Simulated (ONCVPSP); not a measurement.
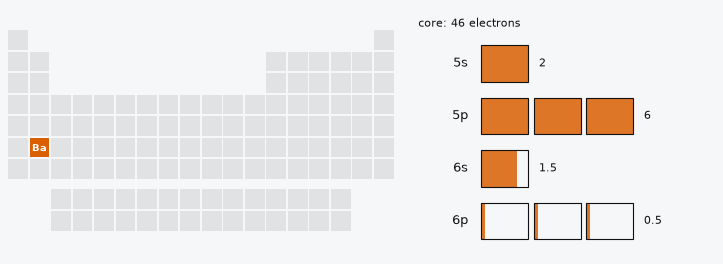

Figure 1. Left, the place of barium in the periodic table; right, the valence shells of the reference configuration: a box for each of the 2l + 1 orbitals, shaded by the share of the shell that is filled, with the electron count at the right.

**Pseudopotential generation: Ba (part 1 of 2)**

System: barium (Ba, Z = 56), core [Kr] 4d10, reference valence 5s2 5p6 6s1.5 6p0.5, valence charge 10.
Method: ONCV potential, PBE, fully relativistic, made with ONCVPSP 4.0.1.

Input file:
```
# ATOM AND REFERENCE CONFIGURATION
# atsym  z   nc   nv     iexc    psfile
  Ba 56.00    9    4        4      upf
#
#   n    l    f
    1    0    2.00
    2    0    2.00
    2    1    6.00
    3    0    2.00
    3    1    6.00
    3    2   10.00
    4    0    2.00
    4    1    6.00
    4    2   10.00
    5    0    2.00
    5    1    6.00
    6    0    1.50
    6    1    0.50
#
# PSEUDOPOTENTIAL AND OPTIMIZATION
# lmax
    2
#
#   l,   rc,      ep,       ncon, nbas, qcut
    0    3.05    0.00    4    9    5.10
    1    3.55    0.00    4    7    3.10
    2    3.35    0.28    4    7    3.70
#
# LOCAL POTENTIAL
# lloc, lpopt,  rc(5),   dvloc0
    4    2    2.30    0.00
#
# VANDERBILT-KLEINMAN-BYLANDER PROJECTORs
# l, nproj, debl
    0    3    2.80
    1    2    1.10
    2    3    0.80
#
# MODEL CORE CHARGE
# icmod, fcfact, rcfact
    2    0.20    0.65
#
# LOG DERIVATIVE ANALYSIS
# epsh1, epsh2, depsh
   -3.00    5.00    0.02
#
# OUTPUT GRID
# rlmax, drl
    6.00    0.01
#
# TEST CONFIGURATIONS
# ncnf
    4
# nvcnf
#   n    l    f
    4
    5    0    2.00
    5    1    6.00
    6    0    2.00
    6    1    0.00
#
    4
    5    0    2.00
    5    1    6.00
    6    0    1.00
    6    1    0.00
#
    4
    5    0    2.00
    5    1    6.00
    6    0    0.00
    6    1    0.00
#
    4
    5    0    1.00
    5    1    6.00
    6    0    2.00
    6    1    0.00
#
```

Run as:
```bash
oncvpspr.x < Ba.dat > Ba.out
```

Log (extracts):
```
ONCVPSP  (Optimized Norm-Conservinng Vanderbilt PSeudopotential)
relativistic version 4.0.1

#   n    l    f        energy (Ha)
    1    0    2.00    -1.3681939D+03
    2    0    2.00    -2.1618962D+02
    2    1    6.00    -1.8960677D+02    -2.0363555D+02
    3    0    2.00    -4.5652526D+01
    3    1    6.00    -3.7674373D+01    -4.0386067D+01
    3    2   10.00    -2.7861798D+01    -2.8439797D+01
    4    0    2.00    -8.9746229D+00
    4    1    6.00    -6.4954240D+00    -7.0605496D+00
    4    2   10.00    -3.2745007D+00    -3.3705488D+00
    5    0    2.00    -1.2574513D+00
    5    1    6.00    -6.8582028D-01    -7.6212648D-01
    6    0    1.50    -1.2976740D-01
    6    1    0.50    -5.3666119D-02    -5.8799990D-02

Reference configufation results
  iterations    27
  all-electron total energy (Ha)   -8.13928990D+03

Begin loop to  construct optimized pseudo wave functions
and semi-local pseudopoentials for all angular momenta

   Wellstate for l =  0  n =  9 kap= -1
     eigenvalue =   2.6702
     asymptotic potential =   3.1702
     half-point radius =  5.5553

Calculating optimized projector #   1

 for l=   0

    Fraction of norm inside rc  0.983695
    Optimizing pswf for qcut=   5.11 a_B^-1,  ecut=  13.04 Ha
    Residual kinetic energy error=  4.54D-09 Ha

    Energy error per electron        Cutoff
         Ha          eV             Ha
         0.01000     0.27211        3.88
         0.00100     0.02721        6.52
         0.00010     0.00272        8.34
         0.00001     0.00027        9.73

Calculating optimized projector #   2

 for l=   0

    Fraction of norm inside rc  0.121118
    Optimizing pswf for qcut=   5.11 a_B^-1,  ecut=  13.04 Ha
    Residual kinetic energy error=  3.44D-08 Ha

    Energy error per electron        Cutoff
         Ha          eV             Ha
         0.01000     0.27211        1.73
         0.00100     0.02721        5.88
         0.00010     0.00272        8.06
         0.00001     0.00027        9.67

Calculating optimized projector #   3

 for l=   0

    Fraction of norm inside rc  0.137353
    Optimizing pswf for qcut=   5.11 a_B^-1,  ecut=  13.04 Ha
    Residual kinetic energy error=  4.51D-06 Ha

    Energy error per electron        Cutoff
         Ha          eV             Ha
         0.01000     0.27211        7.38
         0.00100     0.02721        9.94
         0.00010     0.00272       11.34
         0.00001     0.00027       13.04

Calculating optimized projector #   1

 for l=   1

    Fraction of norm inside rc  0.975426
    Optimizing pswf for qcut=   3.10 a_B^-1,  ecut=   4.81 Ha
    Residual kinetic energy error=  7.48D-05 Ha

    Energy error per electron        Cutoff
         Ha          eV             Ha
         0.01000     0.27211        3.04
         0.00100     0.02721        3.86
         0.00010     0.00272        5.13
         0.00001     0.00027       10.40

Calculating optimized projector #   2

 for l=   1

    Fraction of norm inside rc  0.068428
    Optimizing pswf for qcut=   3.10 a_B^-1,  ecut=   4.81 Ha
    Residual kinetic energy error=  1.45D-05 Ha

    Energy error per electron        Cutoff
         Ha          eV             Ha
         0.01000     0.27211        2.08
         0.00100     0.02721        3.24
         0.00010     0.00272        4.12
         0.00001     0.00027        5.47

Calculating optimized projector #   1

 for l=   1

    Fraction of norm inside rc  0.982780
    Optimizing pswf for qcut=   3.10 a_B^-1,  ecut=   4.81 Ha
    Residual kinetic energy error=  1.26D-04 Ha

    Energy error per electron        Cutoff
         Ha          eV             Ha
         0.01000     0.27211        3.18
         0.00100     0.02721        4.02
         0.00010     0.00272        5.69
         0.00001     0.00027       10.98

Calculating optimized projector #   2

 for l=   1

    Fraction of norm inside rc  0.083127
    Optimizing pswf for qcut=   3.10 a_B^-1,  ecut=   4.81 Ha
    Residual kinetic energy error=  3.43D-05 Ha

    Energy error per electron        Cutoff
         Ha          eV             Ha
         0.01000     0.27211        2.26
         0.00100     0.02721        3.44
         0.00010     0.00272        4.43
         0.00001     0.00027        6.06

WARNING wellstate: localized bound state found for n= 5 l= 2
WARNING this state with energy -0.08753807
WARNING will be used for the first projector

   Wellstate for l =  2  n =  7 kap= -3
     eigenvalue =   0.7125
     asymptotic potential =   1.2125
     half-point radius =  7.4634

   Wellstate for l =  2  n =  8 kap= -3
     eigenvalue =   1.5125
     asymptotic potential =   2.0125
     half-point radius =  6.8010

Calculating optimized projector #   1

 for l=   2

    Fraction of norm inside rc  0.548955
    Optimizing pswf for qcut=   3.71 a_B^-1,  ecut=   6.86 Ha
    Residual kinetic energy error=  8.01D-06 Ha

    Energy error per electron        Cutoff
         Ha          eV             Ha
         0.01000     0.27211        3.28
         0.00100     0.02721        4.67
         0.00010     0.00272        5.72
         0.00001     0.00027        7.36

Calculating optimized projector #   2

 for l=   2

    Fraction of norm inside rc  0.160196
    Optimizing pswf for qcut=   3.71 a_B^-1,  ecut=   6.86 Ha
    Residual kinetic energy error=  2.80D-05 Ha

    Energy error per electron        Cutoff
         Ha          eV             Ha
         0.01000     0.27211        3.89
         0.00100     0.02721        5.23
         0.00010     0.00272        6.43
         0.00001     0.00027        7.81

Calculating optimized projector #   3

 for l=   2

    Fraction of norm inside rc  0.202830
    Optimizing pswf for qcut=   3.71 a_B^-1,  ecut=   6.86 Ha
    Residual kinetic energy error=  2.13D-04 Ha

    Energy error per electron        Cutoff
         Ha          eV             Ha
         0.01000     0.27211        4.70
         0.00100     0.02721        6.17
         0.00010     0.00272        7.25
         0.00001     0.00027       10.13

   Wellstate for l =  2  n =  5 kap=  2
     eigenvalue =   0.2800

   Wellstate for l =  2  n =  7 kap=  2
     eigenvalue =   0.7077

   Wellstate for l =  2  n =  8 kap=  2
     eigenvalue =   1.5086

Calculating optimized projector #   1

 for l=   2

    Fraction of norm inside rc  0.569422
    Optimizing pswf for qcut=   3.71 a_B^-1,  ecut=   6.86 Ha
    Residual kinetic energy error=  1.01D-05 Ha

    Energy error per electron        Cutoff
         Ha          eV             Ha
         0.01000     0.27211        3.37
         0.00100     0.02721        4.75
         0.00010     0.00272        5.82
         0.00001     0.00027        7.57

Calculating optimized projector #   2

 for l=   2

    Fraction of norm inside rc  0.161073
    Optimizing pswf for qcut=   3.71 a_B^-1,  ecut=   6.86 Ha
    Residual kinetic energy error=  3.60D-05 Ha

    Energy error per electron        Cutoff
         Ha          eV             Ha
         0.01000     0.27211        3.97
         0.00100     0.02721        5.31
         0.00010     0.00272        6.56
         0.00001     0.00027        7.98

Calculating optimized projector #   3

 for l=   2

    Fraction of norm inside rc  0.204700
    Optimizing pswf for qcut=   3.71 a_B^-1,  ecut=   6.86 Ha
    Residual kinetic energy error=  2.65D-04 Ha

    Energy error per electron        Cutoff
         Ha          eV             Ha
         0.01000     0.27211        4.78
         0.00100     0.02721        6.25
         0.00010     0.00272        7.34
         0.00001     0.00027       10.48

Construct Vanderbilt / Kleinmman-Bylander projectors

B matrix Hermiticity error, ll=  0  kap= -1
   1   2    6.3303D-05
   1   3   -2.8184D-04
   2   3    7.6939D-05

  Orthonormal projector coefficients  3.2562E+00  3.1934E-01 -7.6370E-02

B matrix Hermiticity error, ll=  1  kap= -2
   1   2    2.0830D-05

  Orthonormal projector coefficients  4.6279E-01 -1.0552E-01

B matrix Hermiticity error, ll=  1  kap=  1
   1   2    2.4990D-05

  Orthonormal projector coefficients  1.0650E+00 -1.9148E-01

B matrix Hermiticity error, ll=  2  kap= -3
   1   2   -2.8670D-05
   1   3    4.6731D-05
   2   3    3.1132D-05

  Orthonormal projector coefficients -4.1420E-01  3.0970E-01  6.7197E-03

B matrix Hermiticity error, ll=  2  kap=  2
   1   2   -2.9329D-05
   1   3    4.7962D-05
   2   3    3.1315D-05

  Orthonormal projector coefficients  3.6534E-01 -7.0954E-02  3.3626E-02

 Orthonormal scalar projector coefficients, l =  1
  6.3368E-01 -1.3146E-01  2.7595E-02 -4.6129E-04

 Orthonormal spin-orbit projector coefficients, l =  1
 -4.7984E-01  1.0108E-01  3.6958E-02 -2.3663E-03

 Orthonormal scalar projector coefficients, l =  2
  3.1654E-01 -2.5496E-01  1.6825E-02 -6.6754E-03  7.5932E-04  4.0416E-05

 Orthonormal spin-orbit projector coefficients, l =  2
 -1.8265E-01  1.8552E-02 -1.2000E-02  6.2318E-03 -8.3846E-04  3.8794E-04

Model core correction analysis
  based on d2Exc/dn_idn_j

d2excae - all-electron derivatives

   -2.077127D-02   -1.758408D-02   -1.502582D-03   -7.836214D-04
   -1.758414D-02   -1.732904D-02   -2.474077D-03   -8.904587D-04
   -1.502253D-03   -2.473412D-03   -2.174294D-02   -1.731836D-02
   -7.835751D-04   -8.902421D-04   -1.730827D-02   -2.143823D-02

d2excps - pseudofunction derivatives with no core correction

   -3.520325D-02   -2.561258D-02   -2.754886D-03   -1.250451D-03
   -2.561333D-02   -2.459234D-02   -3.329571D-03   -1.175064D-03
   -2.754815D-03   -3.328358D-03   -2.500567D-02   -1.993435D-02
   -1.250457D-03   -1.174637D-03   -1.991963D-02   -2.484048D-02

rms 2nd derivative error    5.190397E-03

amplitude prefactor, scale prefactor
    8.9736    1.1759

d2excps - pseudofunction derivatives with core correction

   -2.317536D-02   -2.068876D-02   -1.658144D-03   -8.662345D-04
   -2.068855D-02   -2.228505D-02   -2.866943D-03   -9.781289D-04
   -1.657434D-03   -2.865697D-03   -2.490651D-02   -1.990038D-02
   -8.661387D-04   -9.776889D-04   -1.988565D-02   -2.482562D-02

rms 2nd derivative error    2.302117E-03

Pseudoatom total energy  -25.890200

Diagnostic tests using Vanderbilt-Kleinman-Bylander pseudopotentials
  relativistic with J = L +/- 1/2 projectors

   l  kap   rcore       rmatch      e in        delta e    norm test   slope test

   0  -1   3.0512719   3.1439151  -1.2574513   0.0000003   1.0000989   1.0000903
   0  -1   3.0512719   3.1439151  -0.1297674   0.0000003   1.0000117   1.0000094
   0  -1   3.0512719   3.1439151   2.6702326   0.0000335   1.0001681   1.0001681

   1  -2   3.5647445   3.6729779  -0.6858203   0.0000001   1.0000617   1.0000591
   1   1   3.5647445   3.6729779  -0.7621265   0.0000004   1.0000281   1.0000237
   1  -2   3.5647445   3.6729779  -0.0536661   0.0000001   1.0000076   1.0000063
   1   1   3.5647445   3.6729779  -0.0588000   0.0000005   1.0000115   1.0000103

   2  -3   3.3577519   3.4597005  -0.0875381  -0.0000000   1.0000256   1.0000349
   2   2   3.3577519   3.4597005  -0.0922877   0.0000010   1.0000278   1.0000310
   2  -3   3.3577519   3.4597005   0.7124619   0.0000030   1.0001059   1.0001059
   2   2   3.3577519   3.4597005   0.7085998   0.0000049   1.0000985   1.0000985
   2  -3   3.3577519   3.4597005   1.5124619   0.0000052   1.0001088   1.0001088
   2   2   3.3577519   3.4597005   1.5078446   0.0000107   1.0001206   1.0001206

Diagnostic tests using Vanderbilt-Kleinman-Bylander pseudopotentials
  relativistic with scalar and spin-orbit non-local projectors

   l  kap   rcore       rmatch      e in        delta e    norm test   slope test

   0  -1   3.0512719   3.1439151  -1.2574513   0.0000003   1.0000989   1.0000903
   0  -1   3.0512719   3.1439151  -0.1297674   0.0000003   1.0000117   1.0000094
   0  -1   3.0512719   3.1439151   2.6702326   0.0000335   1.0001681   1.0001681

   1  -2   3.5647445   3.6729779  -0.6858203   0.0000104   1.0000233   1.0000311
   1   1   3.5647445   3.6729779  -0.7621265   0.0000117   0.9999863   0.9999917
   1  -2   3.5647445   3.6729779  -0.0536661   0.0000017   1.0000410   0.9999861
   1   1   3.5647445   3.6729779  -0.0588000   0.0000021   1.0000401   0.9999847

   2  -3   3.3577519   3.4597005  -0.0875381  -0.0000021   1.0000214   0.9999961
   2   2   3.3577519   3.4597005  -0.0922877  -0.0000011   1.0000238   0.9999960
   2  -3   3.3577519   3.4597005   0.7124619   0.0000017   1.0001092   1.0001092
   2   2   3.3577519   3.4597005   0.7085998   0.0000035   1.0001018   1.0001018
   2  -3   3.3577519   3.4597005   1.5124619   0.0000013   1.0001084   1.0001084
   2   2   3.3577519   3.4597005   1.5078446   0.0000068   1.0001201   1.0001201

Ghost test for J = L + 1/2

 Testing for bound ghosts
   n   l    E NL Schr. Eq   E Basis Diag.   E Cutoff

   1   0       -1.257451       -1.257451     48.41
   2   0       -0.129767       -0.123452     48.41

   2   1       -0.685820       -0.685819     17.74
   3   1       -0.053666       -0.043827     17.74

   3   2       -0.087538       -0.086421     30.52
```

(Continued in part 2.) Outcome of the run: generated.

Cost: the ONCVPSP run behind this took 7 s of wall time on one thread (processor not recorded).
